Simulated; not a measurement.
**C5H8 (spiropentane): CCSD(T)/cc-pVDZ**

What is the vertical ionisation energy of C5H8 (spiropentane) at CCSD(T)/cc-pVDZ? 

The calculation is run with an electronic-structure code.

24 further runs of the same task are left out: 24 set aside as unsound or not needed. Runs told in other sessions of the task aren't counted.

### 1 Starting point

C5H8: 13 atoms, total charge 0, spin state singlet. As SMILES, `C1CC12CC2`. The shape is that of a PBE0-D4/def2-TZVP optimisation.

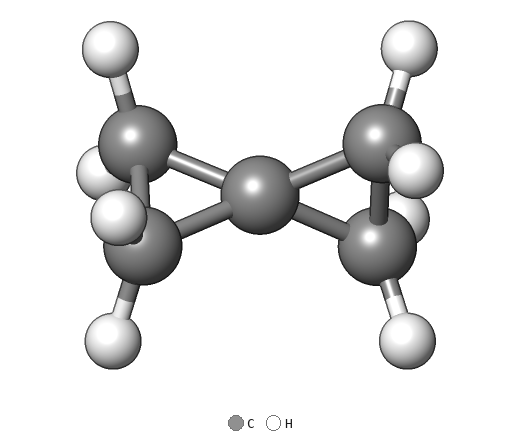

The structure, seen from a chosen angle (carbon grey, hydrogen white).

### 2 A single-point energy at CCSD(T)/cc-pVDZ

Input file run.yaml:

```yaml
crystal:
  periodic: [false, false, false]
  atoms:
    - {symbol: C, position_ang: [-0.628060, 0.286420, 1.300910]}
    - {symbol: C, position_ang: [-1.017930, -0.940960, 0.497180]}
    - {symbol: C, position_ang: [0.000000, 0.000020, 0.000010]}
    - {symbol: C, position_ang: [1.364390, -0.073670, -0.549380]}
    - {symbol: C, position_ang: [0.281610, 0.728210, -1.248690]}
    - {symbol: H, position_ang: [-0.044530, 0.131660, 2.201560]}
    - {symbol: H, position_ang: [-1.346770, 1.096080, 1.360470]}
    - {symbol: H, position_ang: [-1.994280, -0.942410, 0.025600]}
    - {symbol: H, position_ang: [-0.692030, -1.906820, 0.866690]}
    - {symbol: H, position_ang: [1.684080, -0.998620, -1.016190]}
    - {symbol: H, position_ang: [2.153040, 0.477550, -0.049550]}
    - {symbol: H, position_ang: [-0.114270, 0.333180, -2.177600]}
    - {symbol: H, position_ang: [0.354750, 1.809360, -1.211000]}
basis:
  gaussian: {orbitals: cc-pVDZ}
correlation: {method: ccsd_t, frozen_orbitals: {C: 1, H: 0}}
scf: {omitted_lower_state_checks: [cluster_reference, increment]}
accuracy: high
```

Run with:

```console
$ dft run run.yaml --threads 1 --pin off --max-ram 3480MiB --events-out events.jsonl --progress --plain --runs-dir runs
```

Output (excerpt; [...] marks lines left out):

```text
Warning: RAYON_NUM_THREADS=1 ignored (pool sized by the plan → 1); use --threads N
Functional definition: HF
  name "HF"
[...]
2686 factors; integrals over basis functions are off by at most 3.4e-9 eV
[...]
mean field -5277.12333356 eV, -193.9307055456 hartree, gradient 1.1e-8 eV, S^2 0.000000; 0 other end points of the search recorded, 0 dependent functions left out
5 core orbitals not correlated: weight in the atoms' cores, before any rotation towards them, 1.000 or more for the frozen orbitals, at most 0.000 for the correlated occupied ones
reference -5277.12333356 eV, -193.9307055456 hartree; 14, 14 occupied and 91, 91 virtual orbitals, 2686 factors
second order -18.76090373 eV of doubles, -0.00000000 eV of singles
cycle   1  -19.59480028 eV  change   -8.3e-1 eV  update   8.4e-2
[...]
cycle  18  -20.17628351 eV  change  -8.3e-10 eV  update   1.5e-9
perturbative correction -0.67738619 eV, -0.0248934832 hartree
Total energy: -5297.97700325 eV, -194.6970637716 hartree
Checks for a lower state left out: cluster_reference, increment
```

It took 48 s on 1 thread of Arm Neoverse V2, shared host; peak memory 1.1 GiB.

### 3 The doublet cation, same level

Input file molecule.yaml:

```yaml
basis:
  gaussian: {orbitals: cc-pVDZ}
crystal:
  periodic: [false, false, false]
  atoms:
    - {symbol: C, position_ang: [-0.628060, 0.286420, 1.300910]}
    - {symbol: C, position_ang: [-1.017930, -0.940960, 0.497180]}
    - {symbol: C, position_ang: [0.000000, 0.000020, 0.000010]}
    - {symbol: C, position_ang: [1.364390, -0.073670, -0.549380]}
    - {symbol: C, position_ang: [0.281610, 0.728210, -1.248690]}
    - {symbol: H, position_ang: [-0.044530, 0.131660, 2.201560]}
    - {symbol: H, position_ang: [-1.346770, 1.096080, 1.360470]}
    - {symbol: H, position_ang: [-1.994280, -0.942410, 0.025600]}
    - {symbol: H, position_ang: [-0.692030, -1.906820, 0.866690]}
    - {symbol: H, position_ang: [1.684080, -0.998620, -1.016190]}
    - {symbol: H, position_ang: [2.153040, 0.477550, -0.049550]}
    - {symbol: H, position_ang: [-0.114270, 0.333180, -2.177600]}
    - {symbol: H, position_ang: [0.354750, 1.809360, -1.211000]}
scf: {omitted_lower_state_checks: [cluster_reference, increment]}
correlation: {method: ccsd_t, frozen_orbitals: {C: 1, H: 0}}
accuracy: high
total_charge: 1
magnetization: {spin_polarized: true, initial_magnetization: 1}
```

Run with:

```console
$ dft run molecule.yaml --threads 1 --pin off --max-ram 3480MiB --events-out events.jsonl --progress --plain --runs-dir runs
```

Output:

```text
Warning: RAYON_NUM_THREADS=1 ignored (pool sized by the plan → 1); use --threads N
[... 19 lines left out ...]
5 core orbitals not correlated: weight in the atoms' cores, before any rotation towards them, 1.000 or more for the frozen orbitals, at most 0.000 for the correlated occupied ones
[... 35 lines left out ...]
Total energy: -5288.14064318 eV, -194.3355842066 hartree
Checks for a lower state left out: cluster_reference, increment
```

It took 4.3 min on 1 thread of Arm Neoverse V2, shared host; peak memory 2.3 GiB.

### 4 Summary of results

At CCSD(T)/cc-pVDZ, 5 core orbitals frozen:

```
                                                   quantity          value
                                 singlet C5H8: total energy  -194.69706 Eh
  singlet C5H8: correlation energy (5 core orbitals frozen)     -766.4 mEh
                               singlet C5H8: (T) correction     -24.89 mEh
                                singlet C5H8: T1 diagnostic          0.007
                               doublet cation: total energy  -194.33558 Eh
doublet cation: correlation energy (5 core orbitals frozen)     -747.7 mEh
                             doublet cation: (T) correction     -27.26 mEh
          doublet cation: ⟨S²⟩ of the reference determinant          0.783
                              doublet cation: T1 diagnostic          0.024
         vertical ionisation energy (to the doublet cation)       9.836 eV
```

**Reading.** The vertical ionisation energy comes to 9.84 eV (949 kJ/mol). The triples (singlet C5H8) make up 3.2 % of the correlation energy. The triples (doublet cation) make up 3.6 % of the correlation energy.
